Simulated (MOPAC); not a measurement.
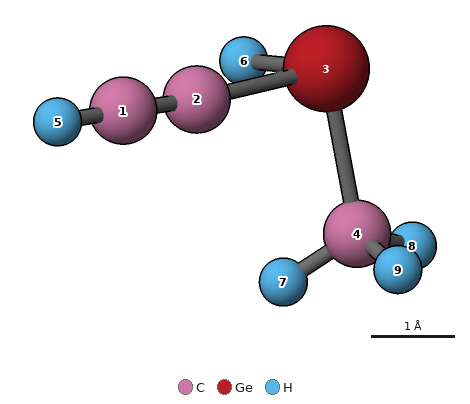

Fig. 1: The input geometry (ball-and-stick view, seen at a tilt; atoms are numbered from 1 in the order of the input). Sticks mark near contacts. Bond lengths as drawn: C–C 1.21 Å, C–Ge 1.99 to 2.07 Å, C–H 1.06 to 1.10 Å and Ge–H 1.71 Å.

## C3H5Ge (charge −1): geometry relaxation (part 1 of 4)

The run: geometry relaxation of C3H5Ge, charge −1. Method and program: PM6, closed shell, COSMO solvent dichloromethane (MOPAC 23.2.5).

The run did not end well. The geometry comes from this level: GFN2-xTB.

## Log
```
MOPAC v23.2.5
PM6 CALCULATION RESULTS

 *  PM6        - The PM6 Hamiltonian to be used
 *
 *
 *
 *                 CHARGE ON SYSTEM = -1
 *
 *
 *
 *  EPS=8.93   - USE COSMO IMPLICIT SOLVATION MODEL
 *  BFGS       - USE THE BFGS GEOMETRY OPTIMIZER
 *  THREADS=1  - MULTI-THREADING NOT USED
 *  CYCLES=    - DO A MAXIMUM OF 200 STEPS
 *  GNORM      - EXIT WHEN GRADIENT NORM DROPS BELOW 0.050
 *  AUX        - OUTPUT AUXILIARY INFORMATION
PM6 CHARGE=-1 CYCLES=200 EPS=8.93 BFGS GNORM=0.05 THREADS=1 AUX(PRECISION=6)
 C3H5Ge, PM6

   ATOM   CHEMICAL          X               Y               Z
  NUMBER   SYMBOL      (ANGSTROMS)     (ANGSTROMS)     (ANGSTROMS)

     1       C         -0.44543000  *   2.43221000  *  -0.08272000  *
     2       C          0.12534000  *   1.41097000  *   0.21260000  *
     3      Ge          1.06843000  *  -0.18955000  *   0.93101000  *
     4       C         -0.27536000  *  -1.49242000  *   0.05182000  *
     5       H         -0.94979000  *   3.32284000  *  -0.36874000  *
     6       H          2.09795000  *  -0.21510000  *  -0.43161000  *
     7       H         -0.54393000  *  -1.22036000  *  -0.96839000  *
     8       H          0.12716000  *  -2.51058000  *   0.02453000  *
     9       H         -1.20438000  *  -1.53801000  *   0.63151000  *

          CARTESIAN COORDINATES

    NO.       ATOM           X           Y           Z

     1         C         -0.4454      2.4322     -0.0827
     2         C          0.1253      1.4110      0.2126
     3        Ge          1.0684     -0.1895      0.9310
     4         C         -0.2754     -1.4924      0.0518
     5         H         -0.9498      3.3228     -0.3687
     6         H          2.0979     -0.2151     -0.4316
     7         H         -0.5439     -1.2204     -0.9684
     8         H          0.1272     -2.5106      0.0245
     9         H         -1.2044     -1.5380      0.6315

           Empirical Formula: C3 H5 Ge  =     9 atoms

      MOLECULAR POINT GROUP   :   C1

      RHF CALCULATION, NO. OF DOUBLY OCCUPIED LEVELS = 11

          Geometry optimization using BFGS
 CYCLE:     1 TIME:   0.016 TIME LEFT:  2.00D  GRAD.:   249.897 HEAT: -14.72635
 CYCLE:     2 TIME:   0.016 TIME LEFT:  2.00D  GRAD.:    73.247 HEAT: -16.41179
 CYCLE:     3 TIME:   0.008 TIME LEFT:  2.00D  GRAD.:    84.175 HEAT: -17.46766
 CYCLE:     4 TIME:   0.008 TIME LEFT:  2.00D  GRAD.:    52.984 HEAT: -19.10075
 CYCLE:     5 TIME:   0.008 TIME LEFT:  2.00D  GRAD.:    25.909 HEAT: -20.82979
 CYCLE:     6 TIME:   0.008 TIME LEFT:  2.00D  GRAD.:    17.615 HEAT: -21.52281
 CYCLE:     7 TIME:   0.016 TIME LEFT:  2.00D  GRAD.:    35.559 HEAT: -22.52405
 CYCLE:     8 TIME:   0.008 TIME LEFT:  2.00D  GRAD.:    25.083 HEAT: -23.04048
 CYCLE:     9 TIME:   0.008 TIME LEFT:  2.00D  GRAD.:    26.333 HEAT: -23.29624
 CYCLE:    10 TIME:   0.008 TIME LEFT:  2.00D  GRAD.:    19.401 HEAT: -23.50007
 CYCLE:    11 TIME:   0.016 TIME LEFT:  2.00D  GRAD.:    18.269 HEAT: -23.69057
 CYCLE:    12 TIME:   0.016 TIME LEFT:  2.00D  GRAD.:    13.935 HEAT: -23.69293
 CYCLE:    13 TIME:   0.008 TIME LEFT:  2.00D  GRAD.:    14.200 HEAT: -23.74039
 CYCLE:    14 TIME:   0.031 TIME LEFT:  2.00D  GRAD.:    14.241 HEAT: -23.74134
 CYCLE:    15 TIME:   0.008 TIME LEFT:  2.00D  GRAD.:    15.578 HEAT: -23.74925
 CYCLE:    16 TIME:   0.031 TIME LEFT:  2.00D  GRAD.:    20.151 HEAT: -23.84239

                    NO POINT LOWER IN ENERGY THAN THE STARTING POINT
                    COULD BE FOUND IN THE LINE MINIMIZATION
 CYCLE:    17 TIME:   0.055 TIME LEFT:  2.00D  GRAD.:    20.262 HEAT: -23.84239
 CYCLE:    18 TIME:   0.031 TIME LEFT:  2.00D  GRAD.:    15.314 HEAT: -23.84724
 CYCLE:    19 TIME:   0.008 TIME LEFT:  2.00D  GRAD.:    12.325 HEAT: -23.86586
 CYCLE:    20 TIME:   0.016 TIME LEFT:  2.00D  GRAD.:    10.248 HEAT: -23.90668
 CYCLE:    21 TIME:   0.016 TIME LEFT:  2.00D  GRAD.:     9.404 HEAT: -23.94804
 CYCLE:    22 TIME:   0.008 TIME LEFT:  2.00D  GRAD.:     8.550 HEAT: -23.96171
 CYCLE:    23 TIME:   0.008 TIME LEFT:  2.00D  GRAD.:     8.473 HEAT: -23.98197
 CYCLE:    24 TIME:   0.008 TIME LEFT:  2.00D  GRAD.:     8.558 HEAT: -24.01827
 CYCLE:    25 TIME:   0.008 TIME LEFT:  2.00D  GRAD.:     9.105 HEAT: -24.36207
 CYCLE:    26 TIME:   0.008 TIME LEFT:  2.00D  GRAD.:     8.983 HEAT: -24.41801
 CYCLE:    27 TIME:   0.008 TIME LEFT:  2.00D  GRAD.:     6.023 HEAT: -24.45205
 CYCLE:    28 TIME:   0.016 TIME LEFT:  2.00D  GRAD.:     5.750 HEAT: -24.45526
 CYCLE:    29 TIME:   0.008 TIME LEFT:  2.00D  GRAD.:     5.571 HEAT: -24.45747
 CYCLE:    30 TIME:   0.016 TIME LEFT:  2.00D  GRAD.:     5.114 HEAT: -24.49373

                    NO POINT LOWER IN ENERGY THAN THE STARTING POINT
                    COULD BE FOUND IN THE LINE MINIMIZATION
 CYCLE:    31 TIME:   0.055 TIME LEFT:  2.00D  GRAD.:     5.112 HEAT: -24.49373
 CYCLE:    32 TIME:   0.016 TIME LEFT:  2.00D  GRAD.:    11.816 HEAT: -24.49978
 CYCLE:    33 TIME:   0.008 TIME LEFT:  2.00D  GRAD.:    12.489 HEAT: -24.52599
 CYCLE:    34 TIME:   0.016 TIME LEFT:  2.00D  GRAD.:    10.134 HEAT: -24.56247
 CYCLE:    35 TIME:   0.031 TIME LEFT:  2.00D  GRAD.:     9.930 HEAT: -24.56507
 CYCLE:    36 TIME:   0.031 TIME LEFT:  2.00D  GRAD.:     9.877 HEAT: -24.56533
 CYCLE:    37 TIME:   0.023 TIME LEFT:  2.00D  GRAD.:     9.155 HEAT: -24.57195

                    NO POINT LOWER IN ENERGY THAN THE STARTING POINT
                    COULD BE FOUND IN THE LINE MINIMIZATION
 CYCLE:    38 TIME:   0.039 TIME LEFT:  2.00D  GRAD.:     9.502 HEAT: -24.57195

                    NO POINT LOWER IN ENERGY THAN THE STARTING POINT
                    COULD BE FOUND IN THE LINE MINIMIZATION

                    SINCE COS WAS JUST RESET,THE SEARCH IS BEING ENDED

 -------------------------------------------------------------------------------
 PM6 CHARGE=-1 CYCLES=200 EPS=8.93 BFGS GNORM=0.05 THREADS=1 AUX(PRECISION=6)
 C3H5Ge, PM6

     THE LINE MINIMIZATION FAILED TWICE IN A ROW.   TAKE CARE!
     SCF FIELD WAS ACHIEVED

                              PM6 CALCULATION

          FINAL HEAT OF FORMATION =        -24.57195 KCAL/MOL =    -102.80906 KJ/MOL
          VAN DER WAALS AREA      =        124.61 SQUARE ANGSTROMS

          DIELECTRIC ENERGY       =         -2.58543 EV
          COSMO AREA              =        124.61 SQUARE ANGSTROMS
          COSMO VOLUME            =        112.69 CUBIC ANGSTROMS

          GRADIENT NORM           =          9.15130          =       3.05043 PER ATOM
          IONIZATION POTENTIAL    =          7.111848 EV
          HOMO LUMO ENERGIES (EV) =         -7.112  1.929
          NO. OF FILLED LEVELS    =         11
          MOLECULAR WEIGHT        =        113.6625         POINT GROUP:  C1

          MOLECULAR DIMENSIONS (Angstroms)

            Atom       Atom       Distance
            H     8    H     5     6.03440
            H     9    H     6     3.73166
           Ge     3    H     7     1.89291

          SCF CALCULATIONS        =        135

          WALL-CLOCK TIME         =      0.719 SECONDS
          COMPUTATION TIME        =      0.713 SECONDS

       FINAL  POINT  AND  DERIVATIVES

   PARAMETER     ATOM    TYPE            VALUE        GRADIENT
      1          1  C    CARTESIAN X    -0.435178      0.917297  KCAL/ANGSTROM
      2          1  C    CARTESIAN Y     2.481538     -2.092377  KCAL/ANGSTROM
      3          1  C    CARTESIAN Z    -0.045853     -0.214150  KCAL/ANGSTROM
      4          2  C    CARTESIAN X     0.135740     -2.746094  KCAL/ANGSTROM
      5          2  C    CARTESIAN Y     1.449121      6.199890  KCAL/ANGSTROM
      6          2  C    CARTESIAN Z     0.200751     -1.347570  KCAL/ANGSTROM
      7          3 Ge    CARTESIAN X     0.903189      2.012874  KCAL/ANGSTROM
      8          3 Ge    CARTESIAN Y    -0.135103     -0.704816  KCAL/ANGSTROM
      9          3 Ge    CARTESIAN Z     0.649782      1.410585  KCAL/ANGSTROM
     10          4  C    CARTESIAN X    -0.299391     -2.172902  KCAL/ANGSTROM
     11          4  C    CARTESIAN Y    -1.579368     -1.006792  KCAL/ANGSTROM
     12          4  C    CARTESIAN Z     0.097989     -0.911720  KCAL/ANGSTROM
     13          5  H    CARTESIAN X    -0.924039      0.656302  KCAL/ANGSTROM
     14          5  H    CARTESIAN Y     3.359475     -2.842016  KCAL/ANGSTROM
     15          5  H    CARTESIAN Z    -0.257676      0.881218  KCAL/ANGSTROM
     16          6  H    CARTESIAN X     2.313241      0.853873  KCAL/ANGSTROM
     17          6  H    CARTESIAN Y    -0.300354     -0.277940  KCAL/ANGSTROM
     18          6  H    CARTESIAN Z     0.146396     -0.145368  KCAL/ANGSTROM
     19          7  H    CARTESIAN X    -0.575161     -0.229606  KCAL/ANGSTROM
     20          7  H    CARTESIAN Y    -1.457224      1.055813  KCAL/ANGSTROM
     21          7  H    CARTESIAN Z    -0.952496     -0.171941  KCAL/ANGSTROM
     22          8  H    CARTESIAN X     0.187188      1.467632  KCAL/ANGSTROM
     23          8  H    CARTESIAN Y    -2.551624     -1.462147  KCAL/ANGSTROM
     24          8  H    CARTESIAN Z     0.230281      0.225253  KCAL/ANGSTROM
     25          9  H    CARTESIAN X    -1.214901     -0.759376  KCAL/ANGSTROM
     26          9  H    CARTESIAN Y    -1.547332      1.130384  KCAL/ANGSTROM
     27          9  H    CARTESIAN Z     0.696230      0.273692  KCAL/ANGSTROM

   ATOM   CHEMICAL          X               Y               Z
  NUMBER   SYMBOL      (ANGSTROMS)     (ANGSTROMS)     (ANGSTROMS)

     1       C         -0.43517796  *   2.48153827  *  -0.04585304  *
     2       C          0.13573997  *   1.44912072  *   0.20075058  *
     3      Ge          0.90318864  *  -0.13510347  *   0.64978235  *
     4       C         -0.29939122  *  -1.57936777  *   0.09798882  *
     5       H         -0.92403861  *   3.35947549  *  -0.25767625  *
     6       H          2.31324145  *  -0.30035360  *   0.14639563  *
     7       H         -0.57516137  *  -1.45722356  *  -0.95249559  *
     8       H          0.18718833  *  -2.55162363  *   0.23028135  *
     9       H         -1.21490057  *  -1.54733213  *   0.69623007  *

                             CARTESIAN COORDINATES

   1    C       -0.435177957     2.481538273    -0.045853041
   2    C        0.135739966     1.449120725     0.200750576
   3   Ge        0.903188641    -0.135103466     0.649782354
   4    C       -0.299391223    -1.579367770     0.097988821
   5    H       -0.924038610     3.359475492    -0.257676247
   6    H        2.313241454    -0.300353601     0.146395628
   7    H       -0.575161374    -1.457223562    -0.952495595
   8    H        0.187188334    -2.551623631     0.230281347
   9    H       -1.214900573    -1.547332135     0.696230073

           Empirical Formula: C3 H5 Ge  =     9 atoms

      MOLECULAR POINT GROUP   :   C1

                  EIGENVALUES
 -25.47280 -23.88086 -18.71442 -15.90897 -13.52102 -13.12622 -11.66190 -11.33149
 -10.85447  -9.94908  -7.11185   1.92884   2.31719   2.58787   3.12801   4.20528
   6.54484   6.56442   7.05337   7.36184   7.82505

              NET ATOMIC CHARGES AND DIPOLE CONTRIBUTIONS

  ATOM NO.   TYPE          CHARGE      No. of ELECS.   s-Pop       p-Pop
    1          C          -0.438028        4.4380     1.15718     3.28085
    2          C           0.094366        3.9056     1.13724     2.76840
    3         Ge          -1.111347        5.1113     1.29413     3.81722
    4          C          -0.372314        4.3723     1.07026     3.30206
    5          H           0.198620        0.8014     0.80138
    6          H           0.196838        0.8032     0.80316
    7          H           0.142471        0.8575     0.85753
    8          H           0.143938        0.8561     0.85606
    9          H           0.145457        0.8545     0.85454
 DIPOLE           X         Y         Z       TOTAL
 POINT-CHG.    -0.659    -1.267    -1.454     2.038
 HYBRID        -0.282     0.479    -1.599     1.692
 SUM           -0.941    -0.789    -3.053     3.290

          ATOMIC ORBITAL ELECTRON POPULATIONS

     Atom    s        px        py        pz
    1  C   1.15718   1.07558   1.07279   1.13248
    2  C   1.13724   0.93065   0.93520   0.90256
    3 Ge   1.29413   1.08945   0.93520   1.79257
    4  C   1.07026   1.09214   1.06073   1.14919
    5  H   0.80138
    6  H   0.80316
    7  H   0.85753
    8  H   0.85606
    9  H   0.85454

                              PM6 CALCULATION RESULTS

 *  PM6        - The PM6 Hamiltonian to be used
 *
 *
 *
 *                 CHARGE ON SYSTEM = -1
 *
 *
 *
 *  EPS=8.93   - USE COSMO IMPLICIT SOLVATION MODEL
 *  OLDGEO     - PREVIOUS GEOMETRY TO BE USED
 *  FORCE      - FORCE CALCULATION SPECIFIED
 *  THREADS=1  - MULTI-THREADING NOT USED
 *  AUX        - OUTPUT AUXILIARY INFORMATION
 *  THERMO     - THERMODYNAMIC QUANTITIES TO BE CALCULATED
PM6 OLDGEO CHARGE=-1 THERMO EPS=8.93 FORCE AUX(PRECISION=9) THREADS=1
 vibrations at the optimised geometry

   ATOM   CHEMICAL          X               Y               Z
  NUMBER   SYMBOL      (ANGSTROMS)     (ANGSTROMS)     (ANGSTROMS)

     1       C         -0.43517796  *   2.48153827  *  -0.04585304  *
     2       C          0.13573997  *   1.44912072  *   0.20075058  *
     3      Ge          0.90318864  *  -0.13510347  *   0.64978235  *
     4       C         -0.29939122  *  -1.57936777  *   0.09798882  *
     5       H         -0.92403861  *   3.35947549  *  -0.25767625  *
     6       H          2.31324145  *  -0.30035360  *   0.14639563  *
     7       H         -0.57516137  *  -1.45722356  *  -0.95249559  *
     8       H          0.18718833  *  -2.55162363  *   0.23028135  *
     9       H         -1.21490057  *  -1.54733213  *   0.69623007  *

          CARTESIAN COORDINATES

    NO.       ATOM           X           Y           Z

     1         C         -0.4352      2.4815     -0.0459
     2         C          0.1357      1.4491      0.2008
     3        Ge          0.9032     -0.1351      0.6498
     4         C         -0.2994     -1.5794      0.0980
     5         H         -0.9240      3.3595     -0.2577
     6         H          2.3132     -0.3004      0.1464
     7         H         -0.5752     -1.4572     -0.9525
     8         H          0.1872     -2.5516      0.2303
     9         H         -1.2149     -1.5473      0.6962

           Empirical Formula: C3 H5 Ge  =     9 atoms

      MOLECULAR POINT GROUP   :   C1

      RHF CALCULATION, NO. OF DOUBLY OCCUPIED LEVELS = 11

          HEAT OF FORMATION =     -24.591547 KCALS/MOLE

          CARTESIAN COORDINATE DERIVATIVES

   NUMBER  ATOM         X            Y            Z

     1       C      2.123337    -0.293390     0.457066
     2       C     -6.866132    -0.317727    -0.494336
     3      Ge      1.793527    -0.690083    -1.505296
     4       C     -0.233928     1.455710     2.154687
     5       H      2.940184     0.810157     0.324640
     6       H      0.607089    -0.600158    -0.114404
     7       H     -1.067244    -0.226572    -0.248676
     8       H      1.985715    -0.565585    -0.234357
     9       H     -1.282549     0.427648    -0.339324

 DIPOLE           X         Y         Z       TOTAL
 POINT-CHG.   -11.790    -1.115     0.901    11.877
 HYBRID        -0.871    -0.921     1.119     1.691
 SUM          -12.661    -2.036     2.021    12.981

          GRADIENT NORM =   9.09556

                              **** WARNING ****

           GRADIENT IS VERY LARGE FOR A THERMO CALCULATION
           RESULTS ARE LIKELY TO BE INACCURATE IF THERE ARE
           ANY LOW-LYING VIBRATIONS (LESS THAN ABOUT 400CM-1)
           GRADIENT NORM SHOULD BE LESS THAN ABOUT 1.0 FOR THERMO
           TO GIVE ACCURATE RESULTS

          MOLECULAR WEIGHT =  113.66

          ROTATIONAL CONSTANTS IN CM(-1)

          A =    0.37488722   B =    0.10506545   C =    0.08426708

           PRINCIPAL MOMENTS OF INERTIA IN UNITS OF 10**(-40)*GRAM-CM**2

          A =       74.6698   B =      266.4316   C =      332.1908

          ORIENTATION OF MOLECULE IN FORCE CALCULATION

    NO.       ATOM         X         Y         Z

     1          C      -2.5537   -0.2094   -0.2242
     2          C      -1.3485   -0.2094   -0.2242
     3         Ge       0.4640   -0.0852   -0.2242
     4          C       1.0186    0.8182    1.4228
     5          H      -3.5807   -0.2082   -0.2210
     6          H       1.1705   -1.3945   -0.4600
     7          H       0.5684    0.3278    2.2896
     8          H       2.1090    0.7927    1.5226
     9          H       0.6799    1.8584    1.4063

    FIRST DERIVATIVES WILL BE USED IN THE CALCULATION OF SECOND DERIVATIVES

          ESTIMATED TIME TO COMPLETE CALCULATION =        0.42 SECONDS

    FOR POINT-GROUP C1   THERE ARE   1 UNIQUE SYMMETRY FUNCTIONS.

 STEP:   1 TIME =     0.02 SECS, INTEGRAL =      0.02 TIME LEFT: 172799.98
 STEP:   2 TIME =     0.02 SECS, INTEGRAL =      0.03 TIME LEFT: 172799.96
 STEP:   3 TIME =     0.01 SECS, INTEGRAL =      0.04 TIME LEFT: 172799.95
 STEP:   4 TIME =     0.02 SECS, INTEGRAL =      0.05 TIME LEFT: 172799.94
 STEP:   5 TIME =     0.01 SECS, INTEGRAL =      0.06 TIME LEFT: 172799.93
 STEP:   6 TIME =     0.01 SECS, INTEGRAL =      0.07 TIME LEFT: 172799.92
 STEP:   7 TIME =     0.02 SECS, INTEGRAL =      0.09 TIME LEFT: 172799.91
 STEP:   8 TIME =     0.01 SECS, INTEGRAL =      0.09 TIME LEFT: 172799.90
 STEP:   9 TIME =     0.02 SECS, INTEGRAL =      0.11 TIME LEFT: 172799.88
 STEP:  10 TIME =     0.01 SECS, INTEGRAL =      0.12 TIME LEFT: 172799.88
 STEP:  11 TIME =     0.02 SECS, INTEGRAL =      0.13 TIME LEFT: 172799.86
 STEP:  12 TIME =     0.01 SECS, INTEGRAL =      0.14 TIME LEFT: 172799.85
 STEP:  13 TIME =     0.02 SECS, INTEGRAL =      0.16 TIME LEFT: 172799.84
 STEP:  14 TIME =     0.01 SECS, INTEGRAL =      0.16 TIME LEFT: 172799.83
 STEP:  15 TIME =     0.02 SECS, INTEGRAL =      0.18 TIME LEFT: 172799.81
 STEP:  16 TIME =     0.01 SECS, INTEGRAL =      0.19 TIME LEFT: 172799.80
 STEP:  17 TIME =     0.02 SECS, INTEGRAL =      0.20 TIME LEFT: 172799.79
 STEP:  18 TIME =     0.01 SECS, INTEGRAL =      0.21 TIME LEFT: 172799.78
 STEP:  19 TIME =     0.01 SECS, INTEGRAL =      0.22 TIME LEFT: 172799.77
 STEP:  20 TIME =     0.02 SECS, INTEGRAL =      0.23 TIME LEFT: 172799.76
 STEP:  21 TIME =     0.01 SECS, INTEGRAL =      0.24 TIME LEFT: 172799.75
 STEP:  22 TIME =     0.02 SECS, INTEGRAL =      0.26 TIME LEFT: 172799.73
 STEP:  23 TIME =     0.01 SECS, INTEGRAL =      0.27 TIME LEFT: 172799.73
 STEP:  24 TIME =     0.02 SECS, INTEGRAL =      0.28 TIME LEFT: 172799.71
 STEP:  25 TIME =     0.01 SECS, INTEGRAL =      0.29 TIME LEFT: 172799.70
 STEP:  26 TIME =     0.02 SECS, INTEGRAL =      0.30 TIME LEFT: 172799.69
 STEP:  27 TIME =     0.01 SECS, INTEGRAL =      0.31 TIME LEFT: 172799.68

(To convert to Hartree/Bohr^2, multiply by (10^(-21) x N x a0^2)/(4.184 x 627.51) =  0.0642)

           FORCE MATRIX IN MILLIDYNES/ANGSTROM

                  C  1       C  2      Ge  3       C  4       H  5       H  6
 ------------------------------------------------------------------------------
     C    1  23.161799
     C    2  18.767850  22.825181
    Ge    3   0.495266   3.140207   6.639460
     C    4   0.058657   0.315813   1.744003   9.316095
     H    5   3.921643   0.623631   0.098388   0.016336   4.481136
     H    6   0.040139   0.302916   2.918002   0.212650   0.021962   3.195393
     H    7   0.048425   0.065195   0.469176   3.540566   0.015710   0.050461
     H    8   0.004679   0.048760   0.432502   3.514343   0.003766   0.016021
     H    9   0.012794   0.015351   0.436380   3.532824   0.002727   0.041510

                  H  7       H  8       H  9
 ------------------------------------------
     H    7   4.159246
     H    8   0.440718   4.152857
     H    9   0.456485   0.443595   4.168249

          HEAT OF FORMATION =     -24.591547 KCALS/MOLE

          ZERO POINT ENERGY      37.276 KCAL/MOL

           NORMAL COORDINATE ANALYSIS (Total motion = 1 Angstrom)

   Root No.       1         2         3         4         5         6         7         8

                 1 A       2 A       3 A       4 A       5 A       6 A       7 A       8 A

                 114.2     160.3     289.0     372.2     534.6     584.8     606.8     663.8
```
